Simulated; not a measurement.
**Abstraction of Br: SiH3Br + GeH2(CH3) → SiH3 + GeH2(CH3)Br**

Species: SiH3Br `[SiH3]Br`, singlet; GeH2(CH3), doublet; SiH3 (silyl radical) `[SiH3]`, doublet; GeH2(CH3)Br, singlet. A radical takes Br: the energy is the difference in strength between the Si–Br bond broken and the Ge–Br bond made.

Shapes, held fixed at every level: PBE0-D4/def2-TZVP. Programs: an electronic-structure code. The zero-point and thermal change to 298 K, harmonic and unscaled (PBE0-D4/def2-TZVP), is -1.7 kJ/mol.

```json
{"level": "PBE-D4/def2-TZVPP", "kind": "GGA", "ΔH(298 K) (kJ/mol)": "+19.0", "less CCSD(T)/def2-TZVPP": "+1.4", "core time (sum over the molecules)": "15 s"}
{"level": "r2SCAN-D4/def2-TZVPP", "kind": "meta-GGA", "ΔH(298 K) (kJ/mol)": "+18.7", "less CCSD(T)/def2-TZVPP": "+1.1", "core time (sum over the molecules)": "36 s"}
{"level": "B3LYP-D4/def2-TZVPP", "kind": "global hybrid", "ΔH(298 K) (kJ/mol)": "+21.6", "less CCSD(T)/def2-TZVPP": "+4.0", "core time (sum over the molecules)": "26 s"}
{"level": "BHLYP-D4/def2-TZVPP", "kind": "global hybrid", "ΔH(298 K) (kJ/mol)": "+21.4", "less CCSD(T)/def2-TZVPP": "+3.8", "core time (sum over the molecules)": "21 s"}
{"level": "wB97M-V/def2-TZVPP", "kind": "range-separated hybrid", "ΔH(298 K) (kJ/mol)": "+30.1", "less CCSD(T)/def2-TZVPP": "+12.5", "core time (sum over the molecules)": "76 s"}
{"level": "MP2/def2-SVP", "kind": "perturbation theory", "ΔH(298 K) (kJ/mol)": "+15.1", "less CCSD(T)/def2-TZVPP": "-2.5", "core time (sum over the molecules)": "–"}
{"level": "CCSD(T)/def2-SVP", "kind": "coupled cluster or CI", "ΔH(298 K) (kJ/mol)": "+15.7", "less CCSD(T)/def2-TZVPP": "-1.9", "core time (sum over the molecules)": "28 s"}
{"level": "CCSD(T)/def2-TZVPP", "kind": "coupled cluster or CI", "ΔH(298 K) (kJ/mol)": "+17.6", "less CCSD(T)/def2-TZVPP": "0.0", "core time (sum over the molecules)": "8.1 min"}
```

The highest level, CCSD(T)/def2-TZVPP, gives ΔH(298 K) = +17.6 kJ/mol; the levels span +15.1 to +30.1. The column of differences is taken from that level and isn't an error. No measured value is set beside it here. Open shells run unrestricted unless RO is named. Relativity is left out for Br, Ge unless named. Correlated rows may include outer-core shells of Br, Ge, which these sets cover unevenly. Core time is wall time times threads, on shared x86 and Arm servers, and rough.

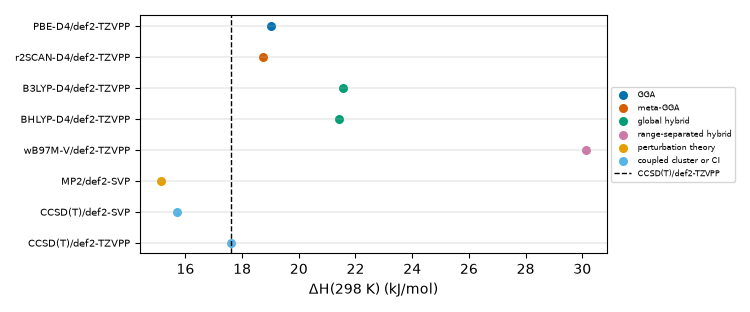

The values of the table, level by level.

Cost: 32 timed runs behind this (inputs of 4 to 8 atoms) took 0.41 to 85 s of wall time each (median 3.1 s), on 2 to 4 threads of various AMD EPYC and Arm Neoverse processors (where recorded). Of these: PBE-D4/def2-TZVPP single point (4 runs), 0.6 to 1.9 s each; BHLYP-D4/def2-TZVPP single point (4 runs), 0.95 to 2.6 s each; CCSD(T)/def2-SVP single point (4 runs), 0.41 to 4.4 s each; r2SCAN-D4/def2-TZVPP single point (4 runs), 1.6 to 5.5 s each; CCSD(T)/def2-TZVPP single point (4 runs), 2.5 to 80 s each; PBE0-D4/def2-TZVP vibrational analysis (4 runs), 19 to 85 s each. Each time covers all that its run computed. Some hosts were shared, so the times are rough. The program was a development build.
